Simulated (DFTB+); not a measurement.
## C$_{6}$H$_{8}$: energy and gradient calculation

System: C$_{6}$H$_{8}$, SMILES C=C1CCC1=C.
Method: DFTB2, R-SCC (DFTB+ 25.1).

The geometry comes from this level: GFN2-xTB.

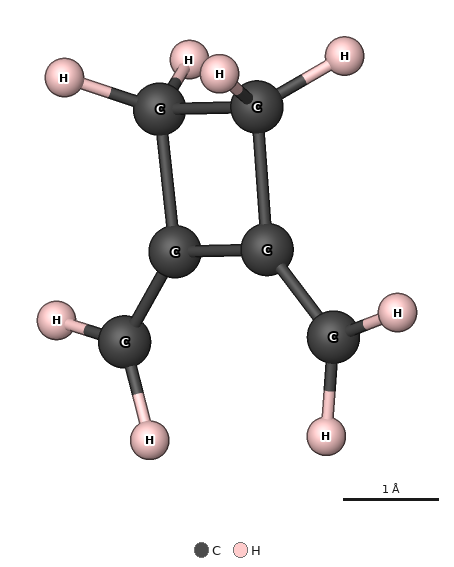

**Figure 1.** The structure (ball-and-stick view, seen at a tilt).

### Input (dftb_in.hsd)
```
# DFTB2 energy and gradient
Geometry = GenFormat {
  <<< "start.gen"
}

Hamiltonian = DFTB {
  SCC = Yes
  SlaterKosterFiles = Type2FileNames {
    Prefix = "slakos/"
    Separator = ""
    Suffix = ".spl"
    LowerCaseTypeName = Yes
  }
  MaxAngularMomentum = {
    C = "p"
    H = "s"
  }
  Charge = 0
  MaxSCCIterations = 100
  Mixer = Simple {
    MixingParameter = 0.2
  }
}

Analysis = {
  PrintForces = Yes
}

Options = {
  WriteResultsTag = Yes
}

InputVersion = 25.1
```

### File start.gen
```
14 C
C H
   1  1     -0.924690     -0.911200      1.582970
   2  1     -0.153060     -0.449090      0.612630
   3  1      1.263710     -0.737950      0.176530
   4  1      1.085500      0.303650     -0.949790
   5  1     -0.322630      0.536840     -0.455940
   6  1     -1.310570      1.325640     -0.846090
   7  2     -0.575840     -1.661030      2.273400
   8  2     -1.932960     -0.558350      1.718140
   9  2      2.022200     -0.487460      0.916600
  10  2      1.429260     -1.758690     -0.165390
  11  2      1.736950      1.173140     -0.876470
  12  2      1.147040     -0.098290     -1.960110
  13  2     -2.260540      1.332560     -0.338890
  14  2     -1.204370      1.990220     -1.687580
```

Launch command:
```bash
dftb+ > dftb.out
```

### Log
```
|  DFTB+ development version (commit: a23bfb2)

Reading input file 'dftb_in.hsd'
Parser version: 14

--------------------------------------------------------------------------------
Reading SK-files:
./slakos/cc.spl
./slakos/ch.spl
./slakos/hh.spl
Done.

Processed input in HSD format written to 'dftb_pin.hsd'

Starting initialization...
--------------------------------------------------------------------------------
OpenMP threads:              1
Chosen random seed:          15080629
Current stacksize:           unlimited
Mode:                        Static calculation
Self consistent charges:     Yes
SCC-tolerance:                 0.100000E-04
Max. scc iterations:                    100
Shell resolved Hubbard:      No
Spin polarisation:           No
Nr. of up electrons:            16.000000
Nr. of down electrons:          16.000000
Periodic boundaries:         No
Electronic solver:           Relatively robust
Mixer:                       Simple mixer
Mixing parameter:                  0.200000
Max. SCC-cycles:                        100
Electronic temperature:              0.100000E-07 H      0.272114E-06 eV
Initial charges:             Set automatically (system chrg:   0.000E+00)
Included shells:             C:  s, p
                             H:  s
Extra options:
                             Mulliken analysis
                             Force calculation
Force type                   original

--------------------------------------------------------------------------------

***  Geometry step: 0

 iSCC Total electronic   Diff electronic      SCC error
    1   -0.13602219E+02    0.00000000E+00    0.28479258E+00
    2   -0.13604198E+02   -0.13602219E+02    0.21312287E+00
    3   -0.13605085E+02   -0.19786707E-02    0.15776825E+00
    4   -0.13605500E+02   -0.88714884E-03    0.11598004E+00
    5   -0.13605700E+02   -0.41477446E-03    0.84882451E-01
    6   -0.13605798E+02   -0.19967836E-03    0.61951477E-01
    7   -0.13605847E+02   -0.98099668E-04    0.45141205E-01
    8   -0.13605871E+02   -0.48892944E-04    0.32863342E-01
    9   -0.13605884E+02   -0.24625895E-04    0.23916031E-01
   10   -0.13605890E+02   -0.12502639E-04    0.17404177E-01
   11   -0.13605893E+02   -0.63874070E-05    0.12667841E-01
   12   -0.13605895E+02   -0.32796653E-05    0.92235802E-02
   13   -0.13605896E+02   -0.16909321E-05    0.67186747E-02
   14   -0.13605896E+02   -0.87482113E-06    0.48964129E-02
   15   -0.13605897E+02   -0.45392166E-06    0.35702207E-02
   16   -0.13605897E+02   -0.23612041E-06    0.26045920E-02
   17   -0.13605897E+02   -0.12309438E-06    0.19011319E-02
   18   -0.13605897E+02   -0.64296385E-07    0.13883853E-02
   19   -0.13605897E+02   -0.33643005E-07    0.10144450E-02
   20   -0.13605897E+02   -0.17631876E-07    0.74158717E-03
   21   -0.13605897E+02   -0.92544159E-08    0.54238194E-03
   22   -0.13605897E+02   -0.48641962E-08    0.39687294E-03
   23   -0.13605897E+02   -0.25601068E-08    0.29053272E-03
   24   -0.13605897E+02   -0.13491910E-08    0.21277970E-03
   25   -0.13605897E+02   -0.71194783E-09    0.15590194E-03
   26   -0.13605897E+02   -0.37615600E-09    0.11427573E-03
   27   -0.13605897E+02   -0.19899105E-09    0.83797847E-04
   28   -0.13605897E+02   -0.10540369E-09    0.61472907E-04
   29   -0.13605897E+02   -0.55900173E-10    0.45113091E-04
   30   -0.13605897E+02   -0.29686476E-10    0.33119638E-04
   31   -0.13605897E+02   -0.15788260E-10    0.24323677E-04
   32   -0.13605897E+02   -0.83968388E-11    0.17870233E-04
   33   -0.13605897E+02   -0.44817483E-11    0.13133650E-04
   34   -0.13605897E+02   -0.23891999E-11    0.96558835E-05

Total Energy:                      -13.2463769350 H         -360.4523 eV
Extrapolated to 0K:                -13.2463769350 H         -360.4523 eV
Total Mermin free energy:          -13.2463769350 H         -360.4523 eV
Force related energy:              -13.2463769350 H         -360.4523 eV

--------------------------------------------------------------------------------
--------------------------------------------------------------------------------
SCC                                    +       0.01 ( 92.1%)       0.05 (100.0%)
--------------------------------------------------------------------------------
Missing                                +       0.00 (  7.9%)       0.00 (  0.0%)
Total                                  =       0.01 (100.0%)       0.05 (100.0%)
--------------------------------------------------------------------------------
```

### File detailed.out
```
Fermi distribution function

Calculation with static geometry

********************************************************************************
 iSCC Total electronic   Diff electronic      SCC error
   34   -0.13605897E+02   -0.23891999E-11    0.96558835E-05
********************************************************************************

 Total charge:    -0.00000000

 Atomic gross charges (e)
 Atom           Charge
    1      -0.21691783
    2       0.03283553
    3      -0.11734993
    4      -0.11741151
    5       0.03279816
    6      -0.21685812
    7       0.08284276
    8       0.08588123
    9       0.06639248
   10       0.06635202
   11       0.06641590
   12       0.06636390
   13       0.08583242
   14       0.08282298

Nr. of electrons (up):     32.00000000
Atom populations (up)
 Atom       Population
    1       4.21691783
    2       3.96716447
    3       4.11734993
    4       4.11741151
    5       3.96720184
    6       4.21685812
    7       0.91715724
    8       0.91411877
    9       0.93360752
   10       0.93364798
   11       0.93358410
   12       0.93363610
   13       0.91416758
   14       0.91717702

l-shell populations (up)
 Atom Sh.   l       Population
    1   1   0       1.25117849
    1   2   1       2.96573934
    2   1   0       1.18502127
    2   2   1       2.78214320
    3   1   0       1.23555537
    3   2   1       2.88179456
    4   1   0       1.23557175
    4   2   1       2.88183977
    5   1   0       1.18503452
    5   2   1       2.78216732
    6   1   0       1.25121437
    6   2   1       2.96564375
    7   1   0       0.91715724
    8   1   0       0.91411877
    9   1   0       0.93360752
   10   1   0       0.93364798
   11   1   0       0.93358410
   12   1   0       0.93363610
   13   1   0       0.91416758
   14   1   0       0.91717702

Orbital populations (up)
 Atom Sh.   l   m       Population  Label
    1   1   0   0       1.25117849  s
    1   2   1  -1       1.00978556  p_y
    1   2   1   0       0.98981165  p_z
    1   2   1   1       0.96614213  p_x
    2   1   0   0       1.18502127  s
    2   2   1  -1       0.94664651  p_y
    2   2   1   0       0.91147363  p_z
    2   2   1   1       0.92402305  p_x
    3   1   0   0       1.23555537  s
    3   2   1  -1       0.95079239  p_y
    3   2   1   0       0.97489007  p_z
    3   2   1   1       0.95611210  p_x
    4   1   0   0       1.23557175  s
    4   2   1  -1       0.96829287  p_y
    4   2   1   0       0.94113401  p_z
    4   2   1   1       0.97241289  p_x
    5   1   0   0       1.18503452  s
    5   2   1  -1       0.92685453  p_y
    5   2   1   0       0.94953674  p_z
    5   2   1   1       0.90577604  p_x
    6   1   0   0       1.25121437  s
    6   2   1  -1       1.00698622  p_y
    6   2   1   0       0.99538318  p_z
    6   2   1   1       0.96327435  p_x
    7   1   0   0       0.91715724  s
    8   1   0   0       0.91411877  s
    9   1   0   0       0.93360752  s
   10   1   0   0       0.93364798  s
   11   1   0   0       0.93358410  s
   12   1   0   0       0.93363610  s
   13   1   0   0       0.91416758  s
   14   1   0   0       0.91717702  s

Fermi level:                        -0.1475977964 H           -4.0163 eV
Band energy:                       -13.0141709228 H         -354.1336 eV
TS:                                  0.0000000000 H            0.0000 eV
Band free energy (E-TS):           -13.0141709228 H         -354.1336 eV
Extrapolated E(0K):                -13.0141709228 H         -354.1336 eV
Input / Output electrons (q):     32.0000000000     32.0000000000

Energy H0:                         -13.6109240706 H         -370.3721 eV
Energy SCC:                          0.0050270987 H            0.1368 eV
Total Electronic energy:           -13.6058969719 H         -370.2353 eV
Repulsive energy:                    0.3595200370 H            9.7830 eV
Total energy:                      -13.2463769350 H         -360.4523 eV
Extrapolated to 0:                 -13.2463769350 H         -360.4523 eV
Total Mermin free energy:          -13.2463769350 H         -360.4523 eV
Force related energy:              -13.2463769350 H         -360.4523 eV

Non-constrained calculation

SCC converged

Total Forces
    1     -0.007801745166     -0.005421974131      0.010432560303
    2      0.004796996260     -0.002405197497      0.000209406628
    3      0.003699124399     -0.001759075327     -0.000108054461
    4      0.003272696292      0.000300197449     -0.002269917493
    5      0.004369253058      0.000786648312     -0.003220242045
    6     -0.010332589242      0.008651703270     -0.004690432528
    7      0.003978240194     -0.007655851299      0.006933623643
    8     -0.010622750772      0.004285015079      0.000852103122
    9      0.007116533268      0.001904932341      0.005914733582
   10      0.002189538259     -0.008524139935     -0.003054318253
   11      0.006236846471      0.007085583606      0.000287641430
   12      0.001332453858     -0.003430168731     -0.008591963651
   13     -0.009726481052     -0.000426357856      0.005884252960
   14      0.001491884172      0.006608684721     -0.008579393237

Maximal derivative component:        0.106228E-01 au

Dipole moment:    0.20130412   -0.03783235   -0.06672345 au
Dipole moment:    0.51166408   -0.09616025   -0.16959410 Debye
```

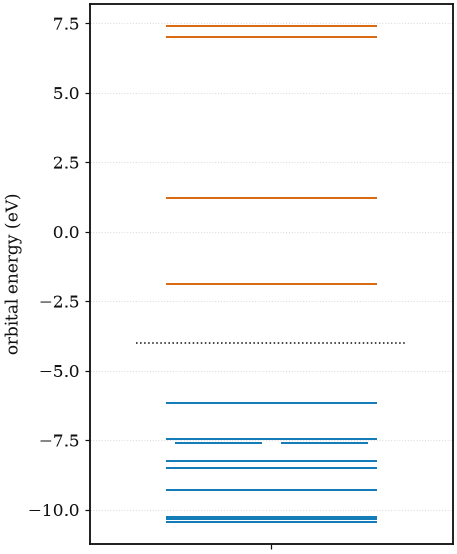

**Figure 2.** Orbital energies near the frontier; the dotted line parts filled from empty levels, and levels within 0.02 eV of each other stand side by side. Highest filled −6.15 eV, lowest empty −1.88 eV, 4.27 eV apart.

### Key numbers

```csv
quantity,value
outcome,converged
Mermin free energy,−13.246377 hartree
basis functions,32
largest force,0.734 eV/Å
HOMO,−6.15 eV
LUMO,−1.88 eV
dipole moment,0.55 D
hardware,"1 thread of AMD EPYC (Zen 5), 32 GiB of memory available, shared host"
peak memory,0.073 GiB
```

### Remarks

Settings chosen away from the usual ones: mixer_damping.

The DFTB+ run behind this (14 atoms in its input) took 0.08 s of wall time on one thread of AMD EPYC 9R45 (Zen 5). The machine was shared, so the time is rough.
